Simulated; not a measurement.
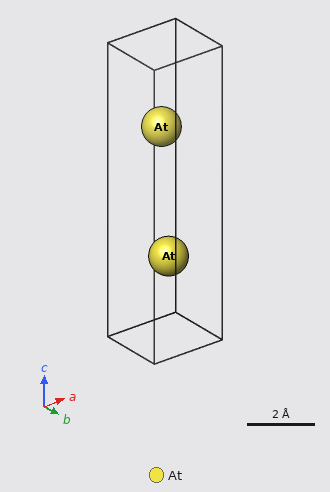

Figure 1. The structure (ball-and-stick view of the cell of the calculation, seen at an oblique angle). Near neighbours in the crystal (not all of them lie inside the picture): At has 6 At at 3.46 Å.

**Density-of-states calculation, with input and output: At**

System: At (P6₃/mmc, 2 atoms in the cell).
Method: DFT HSE06, scalar-relativistic, plane waves, PAW, no spin polarisation (unnamed code).

The structure was built on a prototype by a generator; it need not be a known phase.

The input:
```yaml
crystal:
  lattice:
    - [3.4584019251, 1.0e-10, 0.0]
    - [-1.7292009626, 2.9950639236, 0.0]
    - [0.0, 0.0, 9.1112594628]
  atoms:
    - { symbol: At, position: [0.3333333333, 0.6666666667, 0.75] }
    - { symbol: At, position: [0.6666666667, 0.3333333333, 0.25] }
basis:
  ecutwfc: 600
  ecutrho_ratio: 5
kpoints:
  mp_grid: { grid: [8, 8, 4] }
hamiltonian:
  xc: hse06
scf:
  occupations: { method: gaussian, width: 0.05 }
  n_extra_bands: 6
output:
  forces: true
  stress: true
  eigenvalues: true
  populations: true
  dos: { projected: true, de: 0.02 }
  bader: false
  write_density: true
  write_potential: true
  elf: true
  volumetric_format: npy
```

Launch command:
```bash
dft run input.yaml --threads 4 --pin off --max-ram 6144MiB --backend cpu --events-out ev --progress --plain --runs-dir out
```

The program's output:
```
Warning: basis.ecutwfc = 600 eV is below the records' recommended 620 eV, and the density's cutoff is lower with it unless basis.ecutrho_ratio is high enough to keep the records' density cutoff: compare with a run at a higher cutoff
Warning: output.stress: scf.convergence.dr2_threshold = 1e-7 eV (the SCF's general default) is looser than the 2e-10 eV advised for a printed stress (1e-10 eV for each atom of the cell: 2). What an SCF threshold leaves in a stress goes as its square root, and in the free energy as the threshold itself, and one threshold admits the most on a small cell: of the crystals measured, under no hybrid functional and no lock of the moments, on runs that ended without the residual-converged pass, on stresses that held no estimate of that error, the worst erred by over 100 MPa in a component at 1e-7 eV an atom and by under 5 at 1e-10. Set scf.convergence.dr2_threshold to 2e-10 eV or tighter. The threshold is an SCF's pass mark: one that does not reach it within its budget of iterations ends unconverged, or closes short of it on a stop that the run arms, and scf.convergence.dr2_threshold's page says what that costs each kind of run
Warning: output.stress: scf.exx.energy_threshold = 1e-6 eV is looser than the 2e-8 eV advised for a stress under a hybrid functional (1e-8 eV for each atom of the cell: 2). Every SCF of the exchange loop can meet its threshold on dr2 while the loop round them stops early: no threshold on dr2 bounds what that leaves in the stress. Set scf.exx.energy_threshold to 2e-8 eV or tighter. The threshold is the loop's pass mark: a loop that does not reach it within its budget of cycles ends unconverged, and scf.exx.energy_threshold's page has the law
scf.n_extra_bands = 6 over 25 filled bands (N_el = 50.0): the run solves 31 bands
Engine: dft, aarch64-unknown-linux-gnu
Pseudopotentials: kind: paw
Pseudopotential: At, paw, valence charge 25, recommended cutoff 620 eV (normal), At.paw
Functional definition: HSE06
  parameter a = 0.25
  parameter omega = 0.11/bohr
  exchange = pbe_x - a*pbe_x_sr(omega) + a*exact_x_sr(omega)
  correlation = pbe_c
Crystal: 2 atoms, lattice volume = 94.376 Å³
Basis set: ecut = 600 eV, 3097 PW (Γ), exchange–correlation on 64×64×180 points (8 copies of the dense FFT grid, shifted against one another)
Bands: 31, of which v1, the nominal top of the filled ones, is band 25 counted from 1 (24 counted from 0)
Symmetry: 24 space group operations
Space group: P63/mmc (ITA 194), of the structure as read, at distance tolerance 4.6e-5 Å
k-points: 30 of 256
Non-local potential: At, projectors of the file, l = 0: 3, l = 1: 3, l = 2: 3, l = 3: 2
PAW form: soft (Blöchl's): semilocal exchange-correlation on the pseudo side does not see the compensation charge
PAW frozen core: At, regenerated for the run's functional, and the local potential with it (the file was generated under x = pbe(κ = 0.804, μ = 0.2195149727645171), c = pbe(β = 0.06672455060314922))
PAW one-centre angular grid: At, 590 points (default); XC on 64 Gauss nodes
Initial density: superposition of atomic densities (chi_scale 0.1, normalization cell)
Initial wavefunctions: pseudopotential atomic-orbital guess
Functional: x = pbe(κ = 0.804, μ = 0.2195149727645171), c = pbe(β = 0.06672455060314922), warm-up for x = pbe(κ = 0.804, μ = 0.2195149727645171) + 0.25 (exact − pbe) at short range (hse, ω = 0.20786987370883472 Å⁻¹), c = pbe(β = 0.06672455060314922); HSE06 as pw.x's `hse` composes it (authors' and Libxc's form: `xc: wpbeh`)
iter 1 solved again at ethr=2.68e-4 eV; its pass at ethr=1.00e-1 eV (dr2=1.34e-1 eV) is discarded
SCF iter   1: F=—  HF=-35508.939773 eV  |F-HF|=—  |Δ(HF+E_count)|=         —  Δρ=1.07e-2  dr2=1.30e-1  ethr=2.68e-4  ⟨swp⟩=7.1  Hψ=5820  notcnv=0
preconditioner: auto → none  [insulator: Δε(μ)=0.130 eV  Ē_g=11.788 eV  σ=0.050 eV  W_gap=0.93  n_scr=24 (ndim 8)  ℏωp=14.3 eV  f_vac=0.261  D(μ)=0.26/eV (n_scr^D=2)]
iter 2 solved again at ethr=2.30e-5 eV; its pass at ethr=2.60e-4 eV (dr2=1.15e-2 eV) is discarded
SCF iter   2: F=—  HF=-35508.893075 eV  |F-HF|=—  |Δ(HF+E_count)|=   4.67e-2  Δρ=3.86e-3  dr2=1.12e-2  ethr=2.30e-5  ⟨swp⟩=2.0  Hψ=3941  notcnv=0
SCF iter   3: F=—  HF=-35508.891781 eV  |F-HF|=—  |Δ(HF+E_count)|=   1.29e-3  Δρ=8.44e-4  dr2=3.11e-4  ethr=2.24e-5  ⟨swp⟩=3.2  Hψ=2003  notcnv=0  defer=2
SCF iter   4: F=—  HF=-35508.892013 eV  |F-HF|=—  |Δ(HF+E_count)|=   2.31e-4  Δρ=2.60e-4  dr2=2.85e-5  ethr=6.22e-7  ⟨swp⟩=3.0  Hψ=2297  notcnv=0
SCF iter   5: F=—  HF=-35508.892032 eV  |F-HF|=—  |Δ(HF+E_count)|=   1.91e-5  Δρ=2.19e-5  dr2=2.00e-7  ethr=5.69e-8  ⟨swp⟩=3.0  Hψ=2088  notcnv=0
SCF iter   6: F=-35508.892032 eV  HF=-35508.892032 eV  |F-HF|=1.03e-8  |Δ(HF+E_count)|=   2.80e-8  Δρ=4.43e-6  dr2=6.95e-9  ethr=4.00e-10  ⟨swp⟩=3.8  Hψ=2475  notcnv=0
SCF 1 converged in 6 iterations: F = -35508.892032 eV  dr2 = 6.95e-9
  greatest PAW one-centre occupation: 1.000 electrons in one spin orbital (limit 2), on the At atom at site 1 (counted from 0), in its partial waves of l = 0
Initial density: handed on by an earlier stage of this run
Initial wavefunctions: those handed on with the density
Functional: x = pbe(κ = 0.804, μ = 0.2195149727645171) + 0.25 (exact − pbe) at short range (hse, ω = 0.20786987370883472 Å⁻¹), c = pbe(β = 0.06672455060314922); HSE06 as pw.x's `hse` composes it (authors' and Libxc's form: `xc: wpbeh`)
Exchange kernel: α = 0.2500, screened, ω = 0.2079 Å⁻¹, Wigner–Seitz truncation, v(0) = 1046.9181 eV·Å³, q-mesh 8×8×4, nearest image of the exchange supercell L = 27.67 Å, pair-density grid 24×24×54, without the augmentation charges, whose exchange is taken in its separable form by FFT convolution over the k-point mesh (sized by the pseudopotential files, 24×24×75 at the most), smooth part of the exact exchange by density-matrix convolution
Frozen-core exchange: fock
iter 1 solved again at ethr=8.32e-6 eV; its pass at ethr=1.00e-1 eV (dr2=4.16e-3 eV) is discarded
SCF iter   1: F=—  HF=-35514.522057 eV  |F-HF|=—  |Δ(HF+E_count)|=         —  Δρ=3.68e-3  dr2=4.45e-3  ethr=8.32e-6  ⟨swp⟩=5.0  Hψ=4653  notcnv=0
preconditioner: auto → none  [insulator: Δε(μ)=0.178 eV  Ē_g=9.289 eV  σ=0.050 eV  W_gap=0.99  n_scr=24 (ndim 8)  ℏωp=12.1 eV  f_vac=0.260  D(μ)=0.05/eV (n_scr^D=0)]
SCF iter   2: F=—  HF=-35514.521381 eV  |F-HF|=—  |Δ(HF+E_count)|=   6.76e-4  Δρ=1.50e-3  dr2=9.90e-4  ethr=8.10e-6  ⟨swp⟩=2.0  Hψ=1670  notcnv=0
SCF iter   3: F=—  HF=-35514.521326 eV  |F-HF|=—  |Δ(HF+E_count)|=   5.48e-5  Δρ=2.19e-4  dr2=1.69e-4  ethr=1.17e-6  ⟨swp⟩=2.0  Hψ=1670  notcnv=0
SCF iter   4: F=—  HF=-35514.524338 eV  |F-HF|=—  |Δ(HF+E_count)|=   3.01e-3  Δρ=3.30e-4  dr2=3.71e-5  ethr=3.87e-8  ⟨swp⟩=4.2  Hψ=3178  notcnv=0
SCF iter   5: F=-35514.524334 eV  HF=-35514.524334 eV  |F-HF|=5.82e-8  |Δ(HF+E_count)|=   3.53e-6  Δρ=3.11e-5  dr2=7.51e-7  ethr=3.87e-8  ⟨swp⟩=3.0  Hψ=1929  notcnv=0
SCF 2 stopped early in 5 iterations: F = -35514.524334 eV  dr2 = 7.51e-7
hybrid outer 1: dexx = +3.239e-3 eV, tail = 1.45e-5 eV
Exchange kernel: α = 0.2500, screened, ω = 0.2079 Å⁻¹, Wigner–Seitz truncation, v(0) = 1046.9181 eV·Å³, q-mesh 8×8×4, nearest image of the exchange supercell L = 27.67 Å, pair-density grid 24×24×54, without the augmentation charges, whose exchange is taken in its separable form by FFT convolution over the k-point mesh (sized by the pseudopotential files, 24×24×75 at the most), smooth part of the exact exchange by density-matrix convolution
Frozen-core exchange: fock
SCF iter   1: F=—  HF=-35514.524301 eV  |F-HF|=—  |Δ(HF+E_count)|=         —  Δρ=3.37e-5  dr2=5.37e-7  ethr=1.45e-7  ⟨swp⟩=5.1  Hψ=2393  notcnv=0
preconditioner: auto → none  [insulator: Δε(μ)=0.179 eV  Ē_g=9.300 eV  σ=0.050 eV  W_gap=0.99  n_scr=24 (ndim 8)  ℏωp=12.1 eV  f_vac=0.263  D(μ)=0.05/eV (n_scr^D=0)]
SCF iter   2: F=—  HF=-35514.524301 eV  |F-HF|=—  |Δ(HF+E_count)|=   1.12e-8  Δρ=9.65e-6  dr2=4.06e-8  ethr=9.22e-10  ⟨swp⟩=3.5  Hψ=2256  notcnv=0
SCF iter   3: F=-35514.524301 eV  HF=-35514.524301 eV  |F-HF|=1.67e-9  |Δ(HF+E_count)|=   2.59e-7  Δρ=3.98e-6  dr2=6.05e-9  ethr=3.59e-11  ⟨swp⟩=4.4  Hψ=2935  notcnv=0  defer=4
SCF 3 converged in 3 iterations: F = -35514.524301 eV  dr2 = 6.05e-9
  Residual-converged pass: ⟨swp⟩=3.0  Hψ=1968  notcnv=0  max |occ|·‖R‖ = 2.4e-6 eV (tolerance 2.4e-6 eV)  dr2=6.03e-9  dr2_onsite=5.81e-10  max |Δocc| = 4.4e-13
```

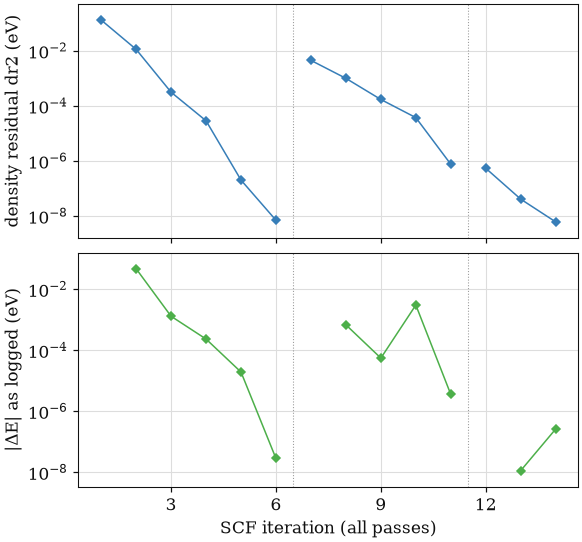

Figure 2. Convergence of the self-consistent field: density residual dr2 and size of the energy change against the SCF iteration. The run starts with a semilocal functional; after that each stretch between dotted lines is one SCF of the hybrid functional between two exact rebuilds of the exchange operator by the outer loop. Early passes are stopped at a loose threshold. The passes take 6, 5 and 3 iterations.

```
hybrid outer 2: dexx = +3.192e-7 eV, tail = 1.59e-8 eV, Δε = 1.41e-3 eV (about 5.59e-5 eV left of the loop's levels)
hybrid SCF converged: 2 outer / 8 inner (+6 warm-up), last move |dexx| = 3.19e-7 eV, tail = 1.59e-8 eV
Stability not checked: this state was not tested for a lower state beside it, because the functional holds exact exchange (a hybrid, or Hartree-Fock), whose exchange loop this test does not read (fock_operator; see scf.lower_state_search)
Free energy (F): -35514.524301 eV
Frozen-core exchange: fock
Harris-Foulkes:  -35514.524301 eV  (|F-HF|=1.67e-9)
Internal energy: -35514.524239 eV  (E = F + TS)
E sigma→0 (E₀):  -35514.524270 eV
Entropy (-TS):   -0.000062 eV (-0.031 meV/atom)
Fermi energy:    6.979863 eV
--- Per-component energies (eV) ---
  E_band       = -2640.371203
  E_kinetic    = 1748.317507
  E_local      = -17194.105380  (includes V_loc(G=0)·N_el)
  E_nonlocal   = 4012.904344
  E_hartree    = 5697.777976
  E_xc         = -412.587131
  E_vxc        = -479.572785  (∫ρ·V_xc dr)
  E_exx        = -220.209587  (= α·E_x^exact, valence–valence)
  E_paw        = -22322.728437  (= ΣΔE_a)
  E_vpaw       = -1683.052099  (= ΣTr[D̂ρ^β])
  E_aug_tail   = -0.000109  (compensation charges beyond the density's cutoff)
  E_ewald      = -6820.640594
  E_core_change = -3.252828  (= ΣΔE_core)
  E_smearing   = -0.000062  (= −TS)
  E_closure    = -0.000001  (closes the sum)
  Σ components = -35514.524301   (vs F -35514.524301, Δ=0.00e0)
--- Forces (eV/Å), atoms counted from 1 ---
  atom   1  At     0.00000000     0.00000000     0.00000000
  atom   2  At    -0.00000000    -0.00000000    -0.00000000
  max |Σ_I F_I| component: 7.23e-19 eV/Å
--- Stress (GPa, compression-positive) ---
       -0.092723      -0.000000       0.000000
       -0.000000      -0.092723      -0.000000
        0.000000      -0.000000      -0.016399
  P = ⅓ Tr σ = -0.0673 GPa (-0.673 kbar)
--- Band table (eV; the first three rows and the last of 30) ---
  k-point 0: bands = ["-181.0298", "-181.0298", "-110.0001", "-110.0001", "-110.0001", "-110.0001", "-109.8001", "-109.8000", "-30.2826", "-30.2826", "-30.2826", "-30.2826", "-30.0594", "-30.0594", "-30.0593", "-30.0593", "-30.0340", "-30.0335", "-10.3073", "-10.2337", "2.5507", "3.8853", "9.1865", "9.1865", "9.2298", "9.2298", "10.7597", "15.0719", "15.4544", "16.2500", "18.3814"]
  k-point 1: bands = ["-181.0298", "-181.0298", "-110.0001", "-110.0001", "-110.0001", "-110.0001", "-109.8000", "-109.8000", "-30.2826", "-30.2826", "-30.2826", "-30.2826", "-30.0593", "-30.0593", "-30.0593", "-30.0593", "-30.0339", "-30.0336", "-10.2967", "-10.2447", "2.7099", "3.6401", "9.1928", "9.1928", "9.2234", "9.2234", "11.3163", "14.5009", "15.4314", "15.4585", "18.3849"]
  k-point 2: bands = ["-181.0298", "-181.0298", "-110.0001", "-110.0001", "-110.0001", "-110.0001", "-109.8000", "-109.8000", "-30.2826", "-30.2826", "-30.2826", "-30.2826", "-30.0593", "-30.0593", "-30.0593", "-30.0593", "-30.0337", "-30.0337", "-10.2708", "-10.2708", "3.1345", "3.1345", "9.2081", "9.2081", "9.2081", "9.2081", "12.7379", "12.7379", "15.3860", "15.3860", "18.4155"]
  k-point 29: bands = ["-181.0298", "-181.0298", "-110.0002", "-110.0002", "-110.0002", "-110.0002", "-109.8001", "-109.8001", "-30.2622", "-30.2622", "-30.2416", "-30.2416", "-30.0781", "-30.0781", "-30.0725", "-30.0725", "-29.9983", "-29.9983", "-8.3503", "-8.3503", "2.0265", "2.0265", "3.6589", "3.6589", "5.5720", "5.5720", "13.1619", "13.1619", "14.6172", "14.6172", "17.9522"]
--- Löwdin populations: 2 sites ---
  site symbol       q [e]
     0     At     24.9586
     1     At     24.9586
  spilling = 0.001655 (of n_electrons = 50.000000)
```

File populations.tsv:
```
# site	symbol	l	j	q
# orbitals = lowdin
# n_electrons = 50.000000
# spilling = 0.001655
0	At	0_5S	-	1.999761
0	At	0_6S	-	1.993292
0	At	1_5P	-	5.999706
0	At	1_6P	-	4.966072
0	At	2_5D	-	9.999804
1	At	0_5S	-	1.999761
1	At	0_6S	-	1.993292
1	At	1_5P	-	5.999706
1	At	1_6P	-	4.966072
1	At	2_5D	-	9.999804
```

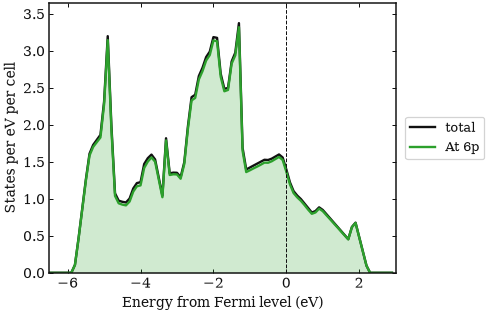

Figure 3. Density of states (projected on Löwdin-orthogonalised atomic shells), with energies from the Fermi level. There are states at the Fermi level: a metal at this level of theory.

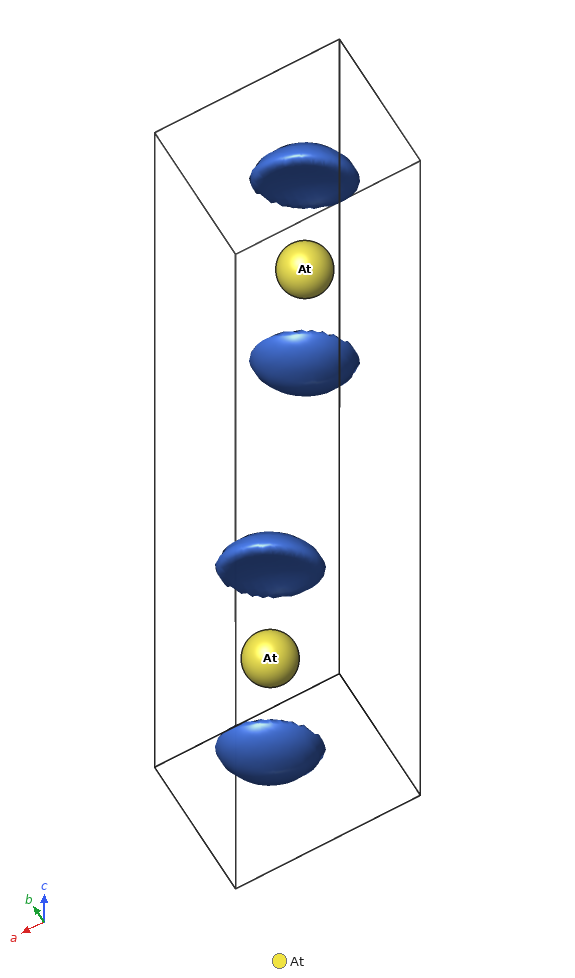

Figure 4. Isosurface of the ELF at 0.75 (blue), seen at an oblique angle. Core shells and regions of very low density are left out. Sticks mark near contacts. The outline is the cell set on symmetry axes. Along the contacts the grid gives the following. At–At (3.46 Å): the ELF peaks at about 0.50 in the valence shell of At, 1.3 Å from its nucleus, and drops to about 0.25 between the two atoms. In a PAW calculation such maps are meaningful between the atoms, not at the nuclei.

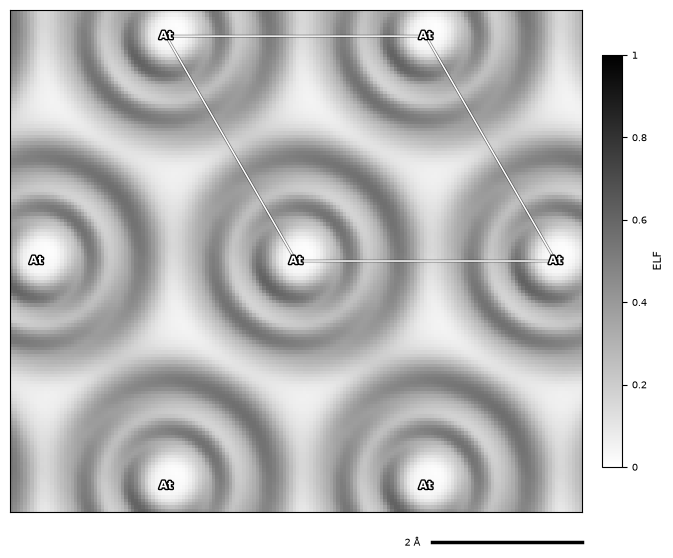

Figure 5. Electron localisation function on the (001) plane of the conventional cell. Atoms in the plane: At. At–At (3.46 Å): the ELF peaks at about 0.50 in the valence shell of At, 1.3 Å from its nucleus, and drops to about 0.25 between the two atoms.

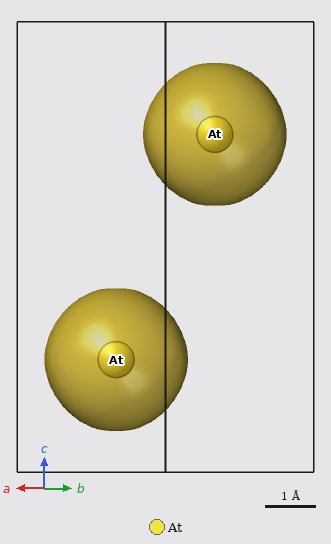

Figure 6. Isosurface of the valence pseudo-density at 0.2 e/Å³ (yellow), seen along [110]. Sticks mark near contacts. The outline is the cell set on symmetry axes. At this value the density breaks into separate islands; it holds about 90 % of the electrons treated as valence. It is pinched off along the At–At (3.46 Å) contacts. On the grid the lowest density along these lines, outside the cores, is 0.17 e/Å³ (At–At, 3.46 Å).

Results in brief:

```tsv
quantity	value
outcome	converged
space group (tolerance 0.01 Å)	P6₃/mmc (194)
electrons treated	50
free energy	−35514.5243 eV
Fermi energy	6.980 eV
gap on the k-point mesh	none (metallic)
pressure	−0.07 GPa
largest force (length of the vector)	under 0.001 eV/Å
hardware	4 threads of Arm Neoverse V1, 24 GiB of memory available, shared host
wall time	2.2 min (CPU time 7 min)
peak memory	5.6 GiB
```

The program warns: the cutoff is below the recommended one; the exchange loop's threshold is looser than advised for the stress; the SCF threshold is looser than advised for the printed stress. Spin–orbit coupling is left out, which matters for At.
